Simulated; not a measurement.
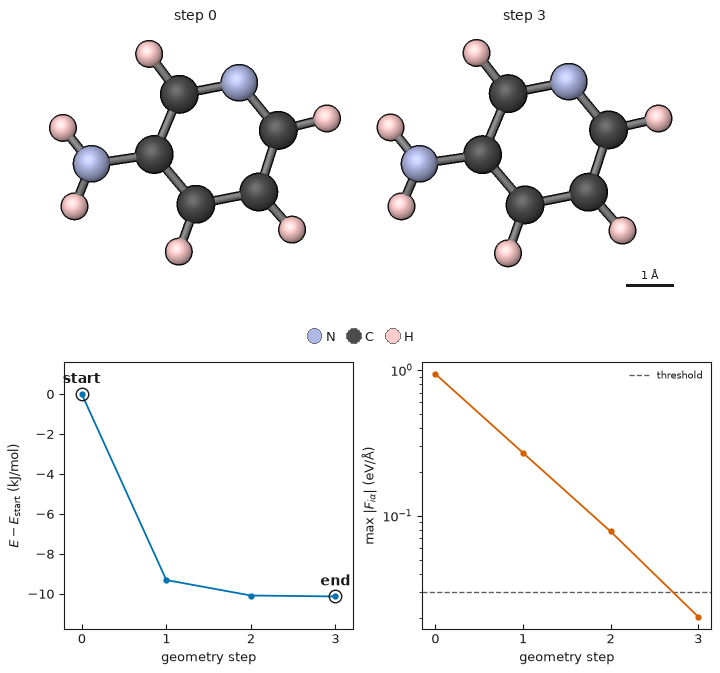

First and last geometry of a relaxation of C$_{5}$H$_{6}$N$_{2}$ (coarse preliminary run), with the history of the run. Style: ball-and-stick. Shown face on.

The start comes from a force field.

The calculation used RKS PBE-D4/def2-SVP. Set-up: force threshold 0.03 eV/Å; at most 200 steps.

**Read the history and describe the run.**

It converged. After 3 geometry steps the energy has fallen by 10.1 kJ/mol. The largest force component goes from 0.94 to 0.02 eV/Å. The atom that moves furthest after the best rigid fit is an H atom (0.054 Å). By element the largest moves are H 0.054 Å, C 0.030 Å, N 0.028 Å. Near-neighbour distances that change, for instance: C–H 1.083 → 1.108 Å, C–C 1.400 → 1.422 Å, C–N 1.323 → 1.343 Å, C–C 1.387 → 1.405 Å.

```
step  E − E(0), kJ/mol  largest force component, eV/Å
   0              0.00                         0.9407
   1             -9.31                         0.2706
   2            -10.08                         0.0782
   3            -10.13                         0.0203
```

Time and hardware: the run behind this (13 atoms in its input) needed 13 s of wall time on 2 threads of AMD EPYC 7R13. Launch command: `dft run in.yaml --threads 2 --pin off --events-out ev --progress --plain --max-ram 32768MiB --backend cpu`. The host was shared, and the program was a development build.
